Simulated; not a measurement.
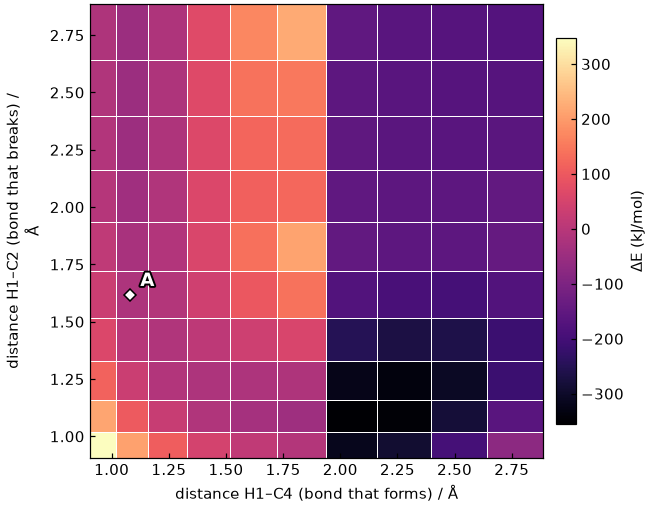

The reacting system C3H2N (fragments C₃H₂N where the first distance is long, CHN + C₂H where the second is long), spin multiplicity 2. Coordinates scanned: (1) distance H1–C4 (bond that forms); (2) distance H1–C2 (bond that breaks). Relaxed at each point: all other coordinates. The grid has 10 × 10 points. Points are written as (first, second). Energies: kJ/mol, counted from a guessed transition structure relaxed with its forming and breaking bonds held. Energies and slopes of some neighbouring points disagree (a jump in structure or state, or too coarse a mesh). Computed with UKS PBE0-D4/def2-SVP.

In the figure: one coloured cell a grid point, the point A.

Which way does the force act at A, and how strong is it?

Answer. A, at (1.078 Å, 1.616 Å), is not a stationary point. The computed force is 152 kJ/mol for each Å towards larger values of the first coordinate and 59 kJ/mol for each Å towards larger values of the second coordinate.

The run behind this (6 atoms in its input) took 39 min (wall time) on one thread of Arm Neoverse V1. Launch command: `dft run input.yaml --threads 1 --pin off --max-ram 2560MiB --backend cpu --events-out ev --progress --plain --runs-dir out`. The host was shared, so the time is rough. The program was a development build.
